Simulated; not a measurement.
# ZnCdTeSe (zincblende [001] superlattice): band gap by G0W0 on LDA

Aim: the quasiparticle gap of ZnCdTeSe (zincblende [001] superlattice), starting from LDA.

Main program and level: unnamed code; LDA, then G0W0 on it, plane waves, PAW.

### 1. Set-up

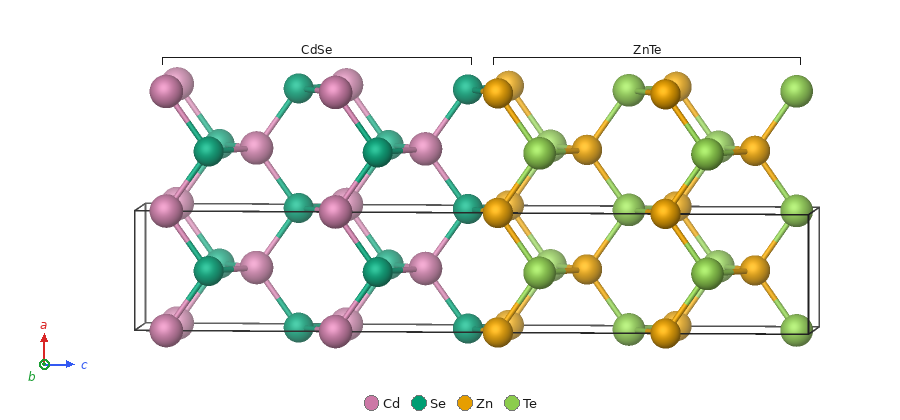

The cell as given, from the side, with the c axis across the page (cadmium pink, selenium teal, zinc orange, tellurium green). 2×1×1 cells are drawn. Some periodic images of atoms are drawn too.

The cell holds 16 atoms: 4 Cd, 4 Se, 4 Zn and 4 Te. Its edges and angles: a = 4.248 Å, b = 4.238 Å, c = 23.997 Å, α = 90.0°, β = 90.0°, γ = 90.0°. It derives from CdSe. Regions: CdSe, 8 atoms (4 Cd and 4 Se); ZnTe, 8 atoms (4 Zn and 4 Te). The structure's axis is c.

The structure was relaxed with LDA. The runs that relaxed it are not among those shown. Spin-orbit coupling is left out unless a step names it. The default PAW set here is soft_2. Its files were made with PBE.

### 2. Bands along the symmetry lines

Levels along a band path and on the mesh show where this functional puts the band edges.

This step: DFT, LDA, plane waves, PAW.

input.yaml

```yaml
crystal:
  lattice:
    - [4.2477516389, 0.0, 0.0]
    - [0.0, 4.2384241086, 0.0]
    - [0.0, 0.0, 23.9974504497]
  atoms:
    - { symbol: Cd, position: [0.0, 0.0, 0.0346465695] }
    - { symbol: Se, position: [0.5, 0.0, 0.097386858] }
    - { symbol: Cd, position: [0.5, 0.5, 0.1604098875] }
    - { symbol: Se, position: [0.0, 0.5, 0.2228865684] }
    - { symbol: Cd, position: [0.0, 0.0, 0.2857756091] }
    - { symbol: Se, position: [0.5, 0.0, 0.3482697111] }
    - { symbol: Cd, position: [0.5, 0.5, 0.4111120699] }
    - { symbol: Se, position: [0.0, 0.5, 0.4740668604] }
    - { symbol: Zn, position: [0.0, 0.0, 0.5266492238] }
    - { symbol: Te, position: [0.5, 0.0, 0.5885479153] }
    - { symbol: Zn, position: [0.5, 0.5, 0.6507445728] }
    - { symbol: Te, position: [0.0, 0.5, 0.7129711919] }
    - { symbol: Zn, position: [0.0, 0.0, 0.7754138374] }
    - { symbol: Te, position: [0.5, 0.0, 0.8376144462] }
    - { symbol: Zn, position: [0.5, 0.5, 0.9001038283] }
    - { symbol: Te, position: [0.0, 0.5, 0.9618497267] }
kpoints:
  mp_grid: { grid: [6, 6, 2] }
  band_path:
    path:
      - [[0.0, 0.0, 0.0], [0.5, 0.0, 0.0], [0.5, 0.5, 0.0], [0.0, 0.5, 0.0], [0.0, 0.0, 0.0], [0.0, 0.0, 0.5], [0.5, 0.0, 0.5], [0.5, 0.5, 0.5], [0.0, 0.5, 0.5], [0.0, 0.0, 0.5]]
      - [[0.5, 0.0, 0.0], [0.5, 0.0, 0.5]]
      - [[0.0, 0.5, 0.0], [0.0, 0.5, 0.5]]
      - [[0.5, 0.5, 0.0], [0.5, 0.5, 0.5]]
    npoints: 10
hamiltonian:
  xc: lda
scf:
  occupations: { method: fermi_dirac, width: 0.02 }
  n_extra_bands: 9
output:
  eigenvalues: true
  write_density: true
  write_potential: true
  elf: true
  volumetric_format: npy
```

The run is started by

```sh
$ dft run input.yaml --threads 3 --pin off --max-ram 92160MiB --backend cuda --events-out ev --progress --plain --runs-dir out --devices 1 --max-vram 13GiB
```

Numbers of over 12 decimals in the logs are rounded to 6 here.

The log of the run:

```text
scf.n_extra_bands = 9 over 128 filled bands (N_el = 256.0): the run solves 137 bands
GPUs: using 1 of 1 available (devices: 1).
Engine: dft, x86_64-unknown-linux-gnu
Pseudopotentials: kind: paw
Pseudopotential: Cd, paw, valence charge 20, recommended cutoff 420 eV (normal), Cd.paw
Pseudopotential: Se, paw, valence charge 16, recommended cutoff 420 eV (normal), Se.paw
Pseudopotential: Zn, paw, valence charge 12, recommended cutoff 420 eV (normal), Zn.paw
Pseudopotential: Te, paw, valence charge 16, recommended cutoff 420 eV (normal), Te.paw
Functional definition: SPW92
  exchange = slater_x
  correlation = pw_c
device memory: the entry about to start is reckoned to put 8.0 GiB on a device that reports 60.8 GiB free (of which the cap on the GPU budget leaves the run 13.0 GiB)
GPU FFT provider: cuFFT
GPU libraries: cuBLAS 13.8.2, cuFFT 12.4.0, cuSOLVER 12.3.4
Crystal: 16 atoms, lattice volume = 432.045 Å³
Basis set: ecut = 420 eV, 8401 PW (Γ)
Bands: 137, of which v1, the nominal top of the filled ones, is band 128 counted from 1 (127 counted from 0)
Symmetry: 4 space group operations
Space group: Pmm2 (ITA 25), of the structure as read, at distance tolerance 7.6e-5 Å
k-points: 32 of 72
Non-local potential: Cd, projectors of the file, l = 0: 3, l = 1: 2, l = 2: 2, l = 3: 1
Non-local potential: Se, projectors of the file, l = 0: 2, l = 1: 2, l = 2: 3, l = 3: 1
Non-local potential: Zn, projectors of the file, l = 0: 2, l = 1: 2, l = 2: 3, l = 3: 1
Non-local potential: Te, projectors of the file, l = 0: 2, l = 1: 2, l = 2: 2, l = 3: 2
PAW form: soft (Blöchl's): semilocal exchange-correlation on the pseudo side does not see the compensation charge
PAW frozen core: Cd, regenerated for the run's functional, and the local potential with it (the file was generated under x = pbe(κ = 0.804, μ = 0.219515), c = pbe(β = 0.066725))
PAW frozen core: Se, regenerated for the run's functional, and the local potential with it (the file was generated under x = pbe(κ = 0.804, μ = 0.219515), c = pbe(β = 0.066725))
PAW frozen core: Zn, regenerated for the run's functional, and the local potential with it (the file was generated under x = pbe(κ = 0.804, μ = 0.219515), c = pbe(β = 0.066725))
PAW frozen core: Te, regenerated for the run's functional, and the local potential with it (the file was generated under x = pbe(κ = 0.804, μ = 0.219515), c = pbe(β = 0.066725))
PAW one-centre angular grid: Cd, 590 points (default); XC on 64 Gauss nodes
PAW one-centre angular grid: Se, 590 points (default); XC on 64 Gauss nodes
PAW one-centre angular grid: Zn, 590 points (default); XC on 64 Gauss nodes
PAW one-centre angular grid: Te, 590 points (default); XC on 64 Gauss nodes
Initial density: superposition of atomic densities (neutral atoms: chi_scale 0, normalization atom), corrected by the library's trained network
Initial wavefunctions: pseudopotential atomic-orbital guess
GPU buffer pool allocated for 145800 grid points (all kernels)
GPU transforms: local potential and band sums: pruned to the plane-wave sphere, on 30×30×162
Functional: x = slater, c = lda
SCF iter   1: F=—  HF=-94305.926401 eV  |F-HF|=—  |Δ(HF+E_count)|=         —  Δρ=6.13e-3  dr2=1.43e-1  ethr=1.77e-3  ⟨swp⟩=6.0  Hψ=16541  notcnv=0
preconditioner: auto → Resta (q_TF=auto, 2.500 Å⁻¹)  ε∞=6.2  [insulator: Δε(μ)=0.540 eV  Ē_g=9.434 eV  σ=0.020 eV  W_gap=1.00  n_scr=122 (ndim 8)  ℏωp=21.4 eV  f_vac=0.144  D(μ)=0.00/eV (n_scr^D=0)  ε∞_Penn≈6.2]
SCF iter   2: F=—  HF=-94305.889606 eV  |F-HF|=—  |Δ(HF+E_count)|=   3.68e-2  Δρ=2.64e-3  dr2=2.52e-2  ethr=5.57e-5  ⟨swp⟩=2.0  Hψ=7763  notcnv=0  defer=64
SCF iter   3: F=—  HF=-94305.887873 eV  |F-HF|=—  |Δ(HF+E_count)|=   1.73e-3  Δρ=1.14e-3  dr2=4.03e-3  ethr=9.85e-6  ⟨swp⟩=2.0  Hψ=6015  notcnv=0  defer=64
SCF iter   4: F=—  HF=-94305.888914 eV  |F-HF|=—  |Δ(HF+E_count)|=   1.04e-3  Δρ=5.64e-4  dr2=1.08e-3  ethr=1.57e-6  ⟨swp⟩=2.0  Hψ=6103  notcnv=0  defer=64
SCF iter   5: F=—  HF=-94305.886091 eV  |F-HF|=—  |Δ(HF+E_count)|=   2.82e-3  Δρ=1.48e-4  dr2=1.20e-4  ethr=4.20e-7  ⟨swp⟩=2.0  Hψ=5952  notcnv=0  defer=64
SCF iter   6: F=—  HF=-94305.884791 eV  |F-HF|=—  |Δ(HF+E_count)|=   1.30e-3  Δρ=5.39e-5  dr2=1.77e-5  ethr=4.70e-8  ⟨swp⟩=2.0  Hψ=5705  notcnv=0  defer=64
SCF iter   7: F=—  HF=-94305.889403 eV  |F-HF|=—  |Δ(HF+E_count)|=   4.61e-3  Δρ=2.16e-5  dr2=2.22e-6  ethr=6.90e-9  ⟨swp⟩=2.1  Hψ=7929  notcnv=0  defer=64
SCF iter   8: F=—  HF=-94305.889403 eV  |F-HF|=—  |Δ(HF+E_count)|=   4.75e-8  Δρ=1.34e-5  dr2=5.39e-7  ethr=8.66e-10  ⟨swp⟩=2.0  Hψ=7905  notcnv=0  defer=64
SCF iter   9: F=-94305.889403 eV  HF=-94305.889403 eV  |F-HF|=5.93e-8  |Δ(HF+E_count)|=   9.35e-8  Δρ=4.87e-6  dr2=8.43e-8  ethr=3.91e-11  ⟨swp⟩=6.8  Hψ=16132  notcnv=0
SCF 1 converged in 9 iterations: F = -94305.889403 eV  dr2 = 8.43e-8
  greatest PAW one-centre occupation: 1.000 electrons in one spin orbital (limit 2), on the Cd atom at site 0 (counted from 0), in its partial waves of l = 0
device memory: the entry about to start is reckoned to put 7.5 GiB on a device that reports 58.8 GiB free (of which the cap on the GPU budget leaves the run 13.0 GiB)
NSCF: frozen V_eff on 124 k-points
SCF converged after 9 iterations
Free energy (F): -94305.889403 eV
Harris-Foulkes:  -94305.889403 eV  (|F-HF|=5.93e-8)
Internal energy: -94305.889403 eV  (E = F + TS)
E sigma→0 (E₀):  -94305.889403 eV
Entropy (-TS):   -0.000000 eV (-0.000 meV/atom)
Fermi energy:    8.019623 eV
--- Per-component energies (eV) ---
  E_band       = -4616.224413
  E_kinetic    = 3758.029796
  E_local      = -43130.454681  (includes V_loc(G=0)·N_el)
  E_nonlocal   = -947.135093
  E_hartree    = 21026.300986
  E_xc         = -2156.651712
  E_vxc        = -1916.736291  (∫ρ·V_xc dr)
  E_paw        = -48162.004754  (= ΣΔE_a)
  E_vpaw       = -4432.527441  (= ΣTr[D̂ρ^β])
  E_aug_tail   = -0.004319  (compensation charges beyond the density's cutoff)
  E_ewald      = -24714.848559
  E_core_change = 20.878934  (= ΣΔE_core)
  E_smearing   = -0.000000  (= −TS)
  E_closure    = -0.000000  (closes the sum)
  Σ components = -94305.889403   (vs F -94305.889403, Δ=0.00e0)
--- Band table (eV; the first three rows and the last of 32) ---
  k-point 0: bands = [... 124 lower, 7.2182, 7.5269, 7.6675, 7.7757, 8.2539, 9.5935, 9.7720, 9.9617, ... 5 higher]
  k-point 1: bands = [... 124 lower, 7.3064, 7.3114, 7.6396, 7.7602, 8.6804, 9.0718, 9.9296, 9.9548, ... 5 higher]
  k-point 2: bands = [... 124 lower, 7.1525, 7.2070, 7.4025, 7.5843, 9.1694, 9.6465, 10.0699, 10.2140, ... 5 higher]
  k-point 31: bands = [... 124 lower, 5.3670, 5.3734, 5.3789, 5.4457, 10.2257, 10.2344, 10.2948, 10.3563, ... 5 higher]
```

Wall time 18 s (1 × NVIDIA H100 80GB HBM3 (shared by 6 runs) with 3 threads of AMD EPYC 7R13 (Zen 3), shared host); peak memory 1.7 GiB.

The column dr2 measures how far the density is from self-consistency, as an energy; F and HF (Harris–Foulkes) agree once it is small.

Numbers from this step:

```
filled bands         : 128
gap                  : 0.4782 eV
valence top at       : Γ
conduction bottom at : Γ
least direct gap     : 0.4782 eV
```

Over mesh and path the gap is 0.478 eV, direct, at k = Γ.

The electronic bands at the labelled points (eV, zero at the top of the highest nominally filled band):

```csv
point,band 125,band 126,band 127,band 128,band 129,band 130,band 131,band 132
Γ,-0.56,-0.25,-0.11,0.00,0.48,1.82,2.00,2.19
X,-0.97,-0.97,-0.94,-0.44,1.62,1.74,2.43,2.54
S,-2.38,-2.37,-2.37,-2.31,2.29,2.30,2.48,2.53
Y,-0.99,-0.99,-0.96,-0.91,1.71,1.74,2.50,2.53
Γ,-0.56,-0.25,-0.11,0.00,0.48,1.82,2.00,2.19
Z,-0.47,-0.46,-0.14,-0.02,0.90,1.30,2.15,2.18
U,-0.97,-0.97,-0.94,-0.44,1.73,1.92,2.10,2.13
R,-2.41,-2.40,-2.40,-2.33,2.45,2.46,2.52,2.58
T,-0.99,-0.99,-0.96,-0.91,1.87,1.93,2.06,2.09
Z,-0.47,-0.46,-0.14,-0.02,0.90,1.30,2.15,2.18
jump to X,-0.97,-0.97,-0.94,-0.44,1.62,1.74,2.43,2.54
U,-0.97,-0.97,-0.94,-0.44,1.73,1.92,2.10,2.13
jump to Y,-0.99,-0.99,-0.96,-0.91,1.71,1.74,2.50,2.53
T,-0.99,-0.99,-0.96,-0.91,1.87,1.93,2.06,2.09
jump to S,-2.38,-2.37,-2.37,-2.31,2.29,2.30,2.48,2.53
R,-2.41,-2.40,-2.40,-2.33,2.45,2.46,2.52,2.58
```

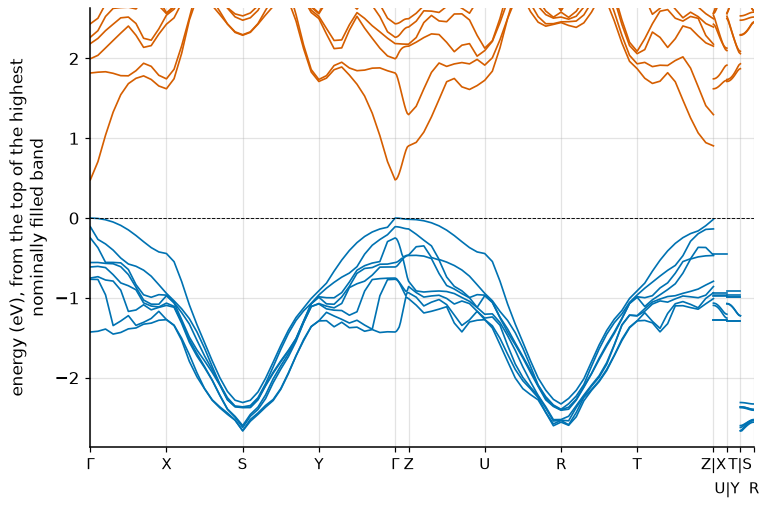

Electronic bands along the path; lines of filled and empty bands in two colours.

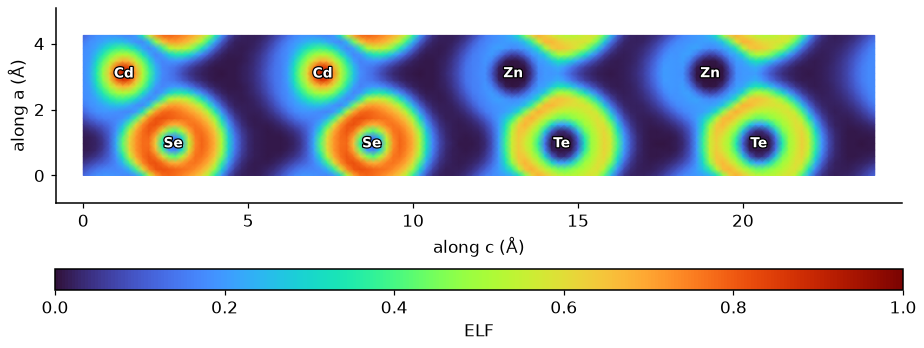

ELF in the ca plane at fractional y = 0.000, with atoms of Cd and Se and Zn and Te within 0.2 Å of it. It is the smooth field of the valence electrons, not physical close to the nuclei. The map starts off the cell's origin, so that atoms lie inside it.

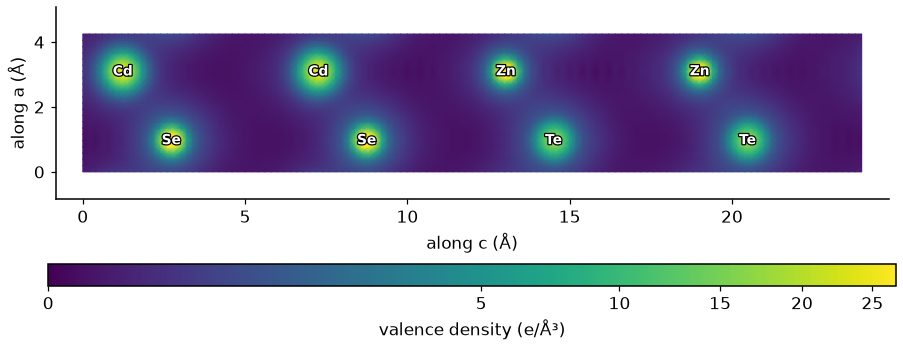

Valence density in the ca plane at fractional y = 0.000, with atoms of Cd and Se and Zn and Te within 0.2 Å of it. It is the smooth field of the valence electrons, not physical close to the nuclei. The map starts off the cell's origin, so that atoms lie inside it. The colour scale is stretched toward low values.

(Continued in part 2 of 3.)

[Paths, hosts, dates, memory and timing lines, banners, echoed tables and standing remarks are left out of the program output.]

[Logs are printed without paths, hosts, clocks, repeated set-up lines and the standing remarks that a program may print on its own settings, such as how far it seeks lower states.]

[Runs of the session that timed out or met a known fault of the program may be left out.]

[Cells called generated may have been cut or substituted from an entry of the Crystallography Open Database or the Materials Project.]

[Hosts, paths, dates, database ids (printed as entryN), source tags and the programs' standing remarks are cut or masked in the printed files.]

[Where an RPA ε∞ is given, it is that of the G0W0 mesh and is not shown converged in it. Names of k-points follow the symmetry that the program found, which can be lower than the space group named. Band edges on a path are those of the sampled points; other points can move an edge, and change direct to indirect where valleys lie close.]

[Hybrid gaps are those of their k-mesh and are not shown converged in it.]
